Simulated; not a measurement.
# What ReS2 monolayer (2H) distorts into, part 2 of 3

Wanted: the energy along a soft mode of ReS2 monolayer (2H) and the structure at the end.

DFT PBEsol, scalar-relativistic, plane waves, PAW; PAW set soft_1.

So far, highest frequency on the path or at a solved wavevector (cm⁻¹): step 2 (the dispersion) 383. Also lowest frequency on the path (cm⁻¹): step 2 -221.

## 6. Relaxation from the frozen mode

Starting from the lowest point found, all atoms and the cell are let go, so that strain and other modes of the same symmetry can join in.

Contents of input.yaml:

```yaml
crystal:
  lattice:
    - [0.0, -5.2002728444, 0.0]
    - [-4.5035683899, -2.6001364221, 0.0]
    - [0.0, 0.0, -30.0]
  atoms:
    - { symbol: Re, position: [0.3333327183, 0.6397453099, 0.6666666667] }
    - { symbol: Re, position: [0.9730790912, 0.3602534326, 0.6666666667] }
    - { symbol: Re, position: [0.6935881905, 2.809e-07, 0.6666666667] }
    - { symbol: S, position: [0.6666665246, 0.3333336023, 0.6088750665] }
    - { symbol: S, position: [0.3333337444, 0.9999995889, 0.6156925531] }
    - { symbol: S, position: [-2.69e-07, 0.6666668088, 0.6088750242] }
    - { symbol: S, position: [0.6666665246, 0.3333336023, 0.7244582669] }
    - { symbol: S, position: [0.3333337444, 0.9999995889, 0.7176407802] }
    - { symbol: S, position: [-2.69e-07, 0.6666668088, 0.7244583092] }
  periodic: [true, true, false]
kpoints:
  mp_grid: { grid: [9, 9, 1] }
hamiltonian:
  xc: pbesol
  pseudopotentials: { kind: paw, paw: { folder: soft_1 }, xc_functional: pbe }
scf:
  occupations: { method: methfessel_paxton, width: 0.2 }
output:
  forces: true
  stress: true
  eigenvalues: true
relax:
  adjacent_minimum: "off"
  f_tol: 0.002
  max_steps: 120
  cell: { stress_2d_tol: 0.005 }
```

Started as:

```
$ dft run input.yaml --threads 4 --pin off --max-ram 16384MiB --backend cpu --events-out ev --progress --plain --runs-dir out
```

Numbers of over 12 decimals in the logs are rounded to 6 here.

Log:

```text
[...]
Crystal: 9 atoms, lattice volume = 702.594 Å³
Basis set: ecut = 420 eV, 13667 PW (Γ), exchange–correlation on 72×72×432 points (8 copies of the dense FFT grid, shifted against one another)
Bands: 50, of which v1, the nominal top of the filled ones, is band 41 counted from 1 (40 counted from 0)
Symmetry: 12 space group operations
[...]
k-points: 12 of 81 (time reversal used)
[...]
SCF iter   1: F=—  HF=-37528.432183 eV  |F-HF|=—  |Δ(HF+E_count)|=         —  Δρ=1.94e-2  dr2=2.96e0  ethr=3.10e-3  ⟨swp⟩=16.8  Hψ=4506  notcnv=0
[...]
SCF iter   9: F=-37527.483104 eV  HF=-37527.483104 eV  |F-HF|=3.19e-8  |Δ(HF+E_count)|=   1.96e-7  S|Δr|=    0.00e0  Δρ=1.29e-6  dr2=7.28e-9  ethr=1.23e-10  ⟨swp⟩=21.1  Hψ=4029  notcnv=0
SCF 1 converged in 9 iterations: F = -37527.483104 eV  dr2 = 7.28e-9
[...]
relax step   1: F+E_penalty+E_count = -37527.48310436 eV  Δ(F+E_penalty+E_count) = +0.000e0 eV  max|allowed force component| = 3.590e-1 eV/Å  Δτ_max = 0.0000 Å  P = +1.521 N/m  Ω = 702.594 Å³  fix = [c, alpha, beta]  reactions: c +0.000 N/m  (9 SCF iters, dr2 threshold 1.00e-7 eV, accepted)
Crystal: 9 atoms, lattice volume = 732.221 Å³
Basis set: ecut = 420 eV, 14339 PW (Γ), exchange–correlation on 72×72×432 points (8 copies of the dense FFT grid, shifted against one another)
[...]
iter 1 solved again at ethr=4.07e-5 eV; its pass at ethr=3.10e-3 eV (dr2=3.30e-2 eV) is discarded
[...]
SCF iter   6: F=-37527.620339 eV  HF=-37527.620339 eV  |F-HF|=1.83e-7  |Δ(HF+E_count)|=   2.64e-6  S|Δr|=    0.00e0  Δρ=6.90e-6  dr2=6.02e-7  ethr=1.11e-9  ⟨swp⟩=15.2  Hψ=4080  notcnv=0
SCF 2 converged in 6 iterations: F = -37527.620339 eV  dr2 = 6.02e-7
[...]
relax step   2: F+E_penalty+E_count = -37527.62033881 eV  Δ(F+E_penalty+E_count) = -1.372e-1 eV  max|allowed force component| = 4.951e-1 eV/Å  Δτ_max = 0.0680 Å  P = +0.315 N/m  Ω = 732.221 Å³  energy of the carried Pulay correction = -1.940e-3 eV  fix = [c, alpha, beta]  reactions: c +0.000 N/m  (6 SCF iters, dr2 threshold 9.00e-7 eV, accepted)
Crystal: 9 atoms, lattice volume = 759.880 Å³
Basis set: ecut = 420 eV, 14795 PW (Γ), exchange–correlation on 72×72×432 points (8 copies of the dense FFT grid, shifted against one another)
[...]
SCF iter  10: F=-37527.423047 eV  HF=-37527.423047 eV  |F-HF|=5.91e-9  |Δ(HF+E_count)|=   1.99e-8  S|Δr|=    0.00e0  Δρ=2.18e-7  dr2=4.40e-10  ethr=6.69e-12  ⟨swp⟩=1.3  Hψ=2071  notcnv=0
SCF 3 converged in 10 iterations: F = -37527.423047 eV  dr2 = 4.40e-10
relax step   3: F+E_penalty+E_count = -37527.42304728 eV  Δ(F+E_penalty+E_count) = +1.973e-1 eV  max|allowed force component| = 1.267e0 eV/Å  Δτ_max = 0.1956 Å  P = -0.882 N/m  Ω = 759.880 Å³  energy of the carried Pulay correction = -3.681e-3 eV  fix = [c, alpha, beta]  (10 SCF iters, dr2 threshold 9.00e-7 eV, rejected (line search))
[... from here on, the SCF cycles and remarks between the steps are left out ...]
relax step   4: F+E_penalty+E_count = -37527.67371811 eV  Δ(F+E_penalty+E_count) = -5.338e-2 eV  max|allowed force component| = 9.678e-2 eV/Å  Δτ_max = 0.0518 Å  P = +0.247 N/m  Ω = 738.468 Å³  energy of the carried Pulay correction = -2.339e-3 eV  fix = [c, alpha, beta]  reactions: c +0.000 N/m  (12 SCF iters, accepted)
relax step   5: F+E_penalty+E_count = -37527.67666145 eV  Δ(F+E_penalty+E_count) = -2.943e-3 eV  max|allowed force component| = 5.664e-2 eV/Å  Δτ_max = 0.0274 Å  P = -0.147 N/m  Ω = 745.228 Å³  energy of the carried Pulay correction = -2.767e-3 eV  fix = [c, alpha, beta]  reactions: c -0.000 N/m  (6 SCF iters, dr2 threshold 5.85e-7 eV, accepted)
relax step   6: F+E_penalty+E_count = -37527.67762404 eV  Δ(F+E_penalty+E_count) = -9.626e-4 eV  max|allowed force component| = 3.731e-2 eV/Å  Δτ_max = 0.0057 Å  P = +0.089 N/m  Ω = 742.736 Å³  energy of the carried Pulay correction = -2.610e-3 eV  fix = [c, alpha, beta]  reactions: c +0.000 N/m  (6 SCF iters, dr2 threshold 2.00e-7 eV, accepted)
relax step   7: F+E_penalty+E_count = -37527.67772630 eV  Δ(F+E_penalty+E_count) = -1.023e-4 eV  max|allowed force component| = 3.485e-3 eV/Å  Δτ_max = 0.0024 Å  P = -0.014 N/m  Ω = 743.136 Å³  energy of the carried Pulay correction = -2.635e-3 eV  fix = [c, alpha, beta]  reactions: c -0.000 N/m  (5 SCF iters, dr2 threshold 8.70e-8 eV, accepted)
relax step   8: F+E_penalty+E_count = -37527.67773143 eV  Δ(F+E_penalty+E_count) = -5.130e-6 eV  max|allowed force component| = 1.947e-4 eV/Å  Δτ_max = 0.0001 Å  P = +0.000 N/m  Ω = 743.086 Å³  energy of the carried Pulay correction = -2.632e-3 eV  fix = [c, alpha, beta]  reactions: c +0.000 N/m  (5 SCF iters, dr2 threshold 7.59e-10 eV, accepted)
relax step   9: F+E_penalty+E_count = -37527.68096393 eV  Δ(F+E_penalty+E_count) = -3.232e-3 eV  max|allowed force component| = 7.721e-4 eV/Å  Δτ_max = 0.0000 Å  P = +0.013 N/m  Ω = 743.086 Å³  fix = [c, alpha, beta]  reactions: c +0.000 N/m  stress off target by 1.27e-2 N/m on what of the cell is left free  SCF on the basis re-selected at this cell (its energy is not comparable with the rows above)  (8 SCF iters)
relax step  10: F+E_penalty+E_count = -37527.68095660 eV  Δ(F+E_penalty+E_count) = +7.331e-6 eV  max|allowed force component| = 3.358e-4 eV/Å  Δτ_max = 0.0002 Å  P = +0.001 N/m  Ω = 743.236 Å³  energy of the carried Pulay correction = -9.923e-6 eV  fix = [c, alpha, beta]  reactions: c +0.000 N/m  (6 SCF iters, dr2 threshold 2.21e-10 eV, accepted)
[...]
SCF iter   1: F=—  HF=-37527.680474 eV  |F-HF|=—  |Δ(HF+E_count)|=         —  Δρ=3.02e-6  dr2=4.42e-8  ethr=3.71e-7  ⟨swp⟩=8.0  Hψ=8157  notcnv=0
eigensolver tolerance schedule: the retry pair's looser diagonalisation over-reported the residual by 6796.00 of it (diagonalisation noise at 4.34 of the residual, at the tolerance the schedule requests for it); recorded, not acted on — ethr = c·dr2/N_el stays at c = 1.0e-1
SCF iter   2: F=—  HF=-37527.680965 eV  |F-HF|=—  |Δ(HF+E_count)|=   4.91e-4  S|Δr|=    0.00e0  Δρ=2.83e-6  dr2=1.11e-7  ethr=5.45e-11  ⟨swp⟩=7.1  Hψ=2784  notcnv=0
[...]
SCF iter   9: F=-37527.680965 eV  HF=-37527.680965 eV  |F-HF|=3.67e-9  |Δ(HF+E_count)|=   1.65e-8  S|Δr|=    0.00e0  Δρ=3.98e-9  dr2=1.15e-13  ethr=1.00e-12  ⟨swp⟩=8.2  Hψ=4480  notcnv=0
SCF 11 converged in 9 iterations: F = -37527.680965 eV  dr2 = 1.15e-13
relax step  11: F+E_penalty+E_count = -37527.68096470 eV  Δ(F+E_penalty+E_count) = -8.103e-6 eV  max|allowed force component| = 3.381e-4 eV/Å  Δτ_max = 0.0000 Å  P = +0.001 N/m  Ω = 743.236 Å³  fix = [c, alpha, beta]  reactions: c +0.000 N/m  stress off target by 6.80e-4 N/m on what of the cell is left free  SCF on the basis re-selected at this cell (its energy is not comparable with the rows above)  (9 SCF iters)
[...]
SCF converged after 9 iterations
[...]
Free energy (F): -37527.680965 eV
[...]
Internal energy: -37527.666062 eV  (E = F + TS)
E sigma→0 (E₀):  -37527.677239 eV
Entropy (-TS):   -0.014903 eV (-1.656 meV/atom)
Fermi energy:    -4.447191 eV
[...]
--- Forces (eV/Å), atoms counted from 1 ---
  atom   1  Re    -0.00012268    -0.00007083     0.00000000
  atom   2  Re     0.00012268    -0.00007083     0.00000000
  atom   3  Re     0.00000000     0.00014166     0.00000000
  atom   4  S      0.00000000     0.00000000    -0.00033815
  atom   5  S      0.00000000     0.00000000     0.00009463
  atom   6  S      0.00000000     0.00000000    -0.00033815
  atom   7  S      0.00000000     0.00000000     0.00033815
  atom   8  S      0.00000000    -0.00000000    -0.00009463
  atom   9  S      0.00000000    -0.00000000     0.00033815
  max |Σ_I F_I| component: 1.42e-16 eV/Å
--- 2D stress c σ (N/m, compression-positive) ---
        0.000680      -0.000000       0.000000
       -0.000000       0.000680       0.000000
        0.000000       0.000000       0.000000
  P = ½ c Tr σ = 0.0007 N/m
--- Band table (eV; the first three rows and the last of 12) ---
  k-point 0: bands = [... 37 lower, -6.9573, -6.9573, -4.6895, -4.6895, -3.4816, -3.4816, -3.3395, -3.1158, ... 5 higher]
  k-point 1: bands = [... 37 lower, -7.0697, -6.9298, -4.6366, -4.5865, -3.4574, -3.3982, -3.3278, -3.2092, ... 5 higher]
  k-point 2: bands = [... 37 lower, -6.9535, -6.9261, -4.6547, -4.4171, -3.6200, -3.4427, -3.2796, -3.1322, ... 5 higher]
  k-point 11: bands = [... 37 lower, -7.1771, -7.1771, -4.5519, -4.4996, -4.4996, -3.4576, -3.4519, -3.3303, ... 5 higher]
--- Relaxed structure (9 steps of the walk, 8 accepted, 2 SCFs on fresh bases) ---
  F+E_penalty+E_count = -37527.68096470 eV   max|allowed force component| = 3.381e-4 eV/Å   (the final SCF, on the basis selected at the relaxed cell)
  cell:  # Å, volume = 743.2356 Å³
    - [-5.938134124964748e-11, -5.348565, 0.0]
    - [-4.631994, -2.674283, 0.0]
    - [0.0, 0.0, -30.0]
  atoms:
    - { symbol: Re, position: [0.333333, 0.629438, 0.666667] }
    - { symbol: Re, position: [0.962771, 0.370562, 0.666667] }
    - { symbol: Re, position: [0.703895, -4.946680039798208e-17, 0.666667] }
    - { symbol: S, position: [0.666667, 0.333333, 0.610485] }
    - { symbol: S, position: [0.333333, 1.0, 0.620342] }
    - { symbol: S, position: [-5.551115123125783e-17, 0.666667, 0.610485] }
    - { symbol: S, position: [0.666667, 0.333333, 0.722849] }
    - { symbol: S, position: [0.333333, 1.0, 0.712991] }
    - { symbol: S, position: [-5.551115123125783e-17, 0.666667, 0.722849] }
```

Run time: 2.7 min. Hardware: 4 threads of Arm Neoverse V1, shared host; peak memory 1.3 GiB; 10 min of CPU time.

Relaxation path:

| step | energy less that of the first step (eV) | largest force component (eV/Å) | volume (Å³) |
| --- | --- | --- | --- |
| 1 | 0.0000 | 0.3590 | 702.59 |
| 2 | -0.1372 | 0.4951 | 732.22 |
| 3 | 0.0601 | 1.2667 | 759.88 |
| 4 | -0.1906 | 0.0968 | 738.47 |
| 5 | -0.1936 | 0.0566 | 745.23 |
| 6 | -0.1945 | 0.0373 | 742.74 |
| 7 | -0.1946 | 0.0035 | 743.14 |
| 8 | -0.1946 | 0.0002 | 743.09 |
| 9* | -0.1979 | 0.0008 | 743.09 |
| 10 | -0.1979 | 0.0003 | 743.24 |
| 11* | -0.1979 | 0.0003 | 743.24 |

Relaxation steps marked * repeat the geometry before them on a plane-wave basis chosen anew for their cell, so energy and pressure can jump there. Relaxation step 3 was tried and not accepted.

The run keeps the 12 symmetry operations that it works with, so distortions that break them were not tested.

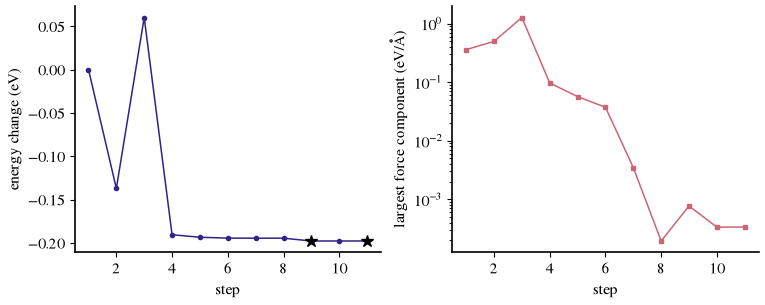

Energy and largest force along the relaxation. Stars mark steps on a basis chosen anew.

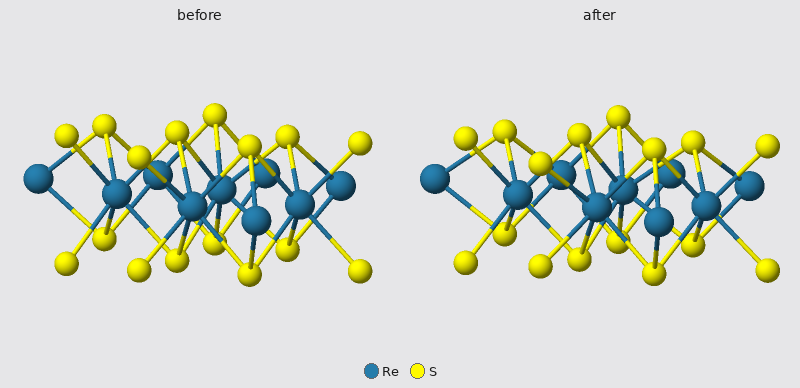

The structure before and after the relaxation, drawn at the same scale.

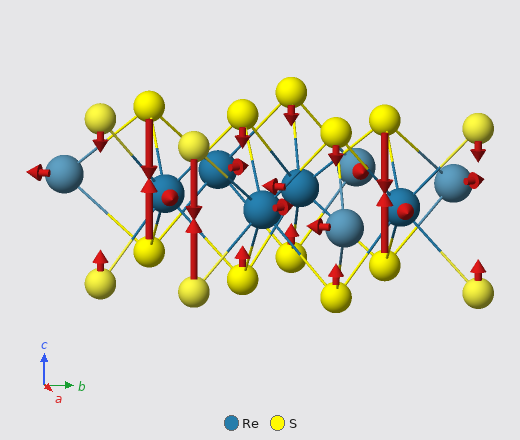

Displacements in the relaxation, exaggerated, measured against the changing cell; the longest in the cell stands for 0.14 Å. Some periodic images of atoms are drawn too.

| cell as run | before | after | change |
| --- | --- | --- | --- |
| a (Å) | 5.200 | 5.349 | +2.9 % |
| b (Å) | 5.200 | 5.349 | +2.9 % |

The atoms that moved most (Å, along periodic axes as changes of fractional coordinates times the final cell, across vacuum about the mean position):

| atom | dx | dy | dz | length |
| --- | --- | --- | --- | --- |
| S5 | 0.000 | 0.000 | -0.139 | 0.139 |
| S8 | 0.000 | 0.000 | 0.139 | 0.139 |
| Re2 | -0.048 | 0.028 | 0.000 | 0.055 |
| Re1 | 0.048 | 0.028 | 0.000 | 0.055 |
| Re3 | 0.000 | -0.055 | 0.000 | 0.055 |
| S9 | 0.000 | 0.000 | 0.048 | 0.048 |
| S6 | 0.000 | 0.000 | -0.048 | 0.048 |
| S7 | 0.000 | 0.000 | 0.048 | 0.048 |

The relaxed structure:

```cif
data_structure
_symmetry_space_group_name_H-M 'P 1'
_symmetry_Int_Tables_number 1
_cell_length_a 5.3486
_cell_length_b 5.3486
_cell_length_c 30.0000
_cell_angle_alpha 90.000
_cell_angle_beta 90.000
_cell_angle_gamma 60.000
_cell_volume 743.24
loop_
_atom_site_label
_atom_site_type_symbol
_atom_site_fract_x
_atom_site_fract_y
_atom_site_fract_z
_atom_site_occupancy
Re1 Re 0.33333 0.62944 0.66667 1
Re2 Re 0.96277 0.37056 0.66667 1
Re3 Re 0.70390 0.00000 0.66667 1
S4 S 0.66667 0.33333 0.61048 1
S5 S 0.33333 0.00000 0.62034 1
S6 S 0.00000 0.66667 0.61048 1
S7 S 0.66667 0.33333 0.72285 1
S8 S 0.33333 0.00000 0.71299 1
S9 S 0.00000 0.66667 0.72285 1
```

Numbers from this step:

```yaml
area_per_atom: 2.753 Å²
```

The distorted start has space group P-62m; the relaxation ends in P-62m.

## 7. The new phase in its own primitive cell

The relaxed structure is symmetrised, reduced to its primitive cell and relaxed tightly, as its phonons need.

input.yaml, the sections that differ from step 6:

```yaml
crystal:
  lattice:
    - [-1.0e-10, -5.3485654978, 0.0]
    - [-4.6319935949, -2.6742827488, 0.0]
    - [0.0, 0.0, -30.0]
  atoms:
    - { symbol: Re, position: [0.3333333333, 0.6294380574, 0.6666666667] }
    - { symbol: Re, position: [0.9627713907, 0.3705619426, 0.6666666667] }
    - { symbol: Re, position: [0.7038952759, 0.0, 0.6666666667] }
    - { symbol: S, position: [0.6666666667, 0.3333333333, 0.6104846089] }
    - { symbol: S, position: [0.3333333333, 1.0, 0.6203423793] }
    - { symbol: S, position: [0.0, 0.6666666667, 0.6104846089] }
    - { symbol: S, position: [0.6666666667, 0.3333333333, 0.7228487244] }
    - { symbol: S, position: [0.3333333333, 1.0, 0.712990954] }
    - { symbol: S, position: [0.0, 0.6666666667, 0.7228487244] }
  periodic: [true, true, false]
relax:
  adjacent_minimum: "off"
  f_tol: 0.001
  max_steps: 60
  cell: { stress_2d_tol: 0.002 }
# kpoints, hamiltonian, scf, output: as in step 6
```

Log:

```text
[...]
Crystal: 9 atoms, lattice volume = 743.236 Å³
Basis set: ecut = 420 eV, 14495 PW (Γ), exchange–correlation on 72×72×432 points (8 copies of the dense FFT grid, shifted against one another)
Bands: 50, of which v1, the nominal top of the filled ones, is band 41 counted from 1 (40 counted from 0)
Symmetry: 12 space group operations
[...]
- { symbol: Re, position: [0.962771, 0.370562, 0.666667] }
    - { symbol: Re, position: [0.703895, 0, 0.666667] }
    - { symbol: S, position: [0.666667, 0.333333, 0.610485] }
    - { symbol: S, position: [0.333333, 1.000000, 0.620342] }
    - { symbol: S, position: [5.551115123125783e-17, 0.666667, 0.610485] }
    - { symbol: S, position: [0.666667, 0.333333, 0.722849] }
    - { symbol: S, position: [0.333333, 1.000000, 0.712991] }
    - { symbol: S, position: [5.551115123125783e-17, 0.666667, 0.722849] }
[key lines of the parts left out:]
SCF converged after 9 iterations
Free energy (F): -37527.680965 eV
Fermi energy:    -4.447191 eV
P = ½ c Tr σ = 0.0007 N/m
```

Wall time 34 s (4 threads); peak memory 1.3 GiB.

Little changed from the start: no atom moved by 0.005 Å and no cell edge by 0.1 %.

The largest force component left is 0.34 meV/Å, within the tolerances set.

(Continued in part 3 of 3.)

[Logs are printed without paths, hosts, clocks, repeated set-up lines and the standing remarks that a program may print on its own settings, such as how far it seeks lower states.]

[Hosts, paths, dates, database ids (printed as entryN), source tags and the programs' standing remarks are cut or masked in the printed files.]
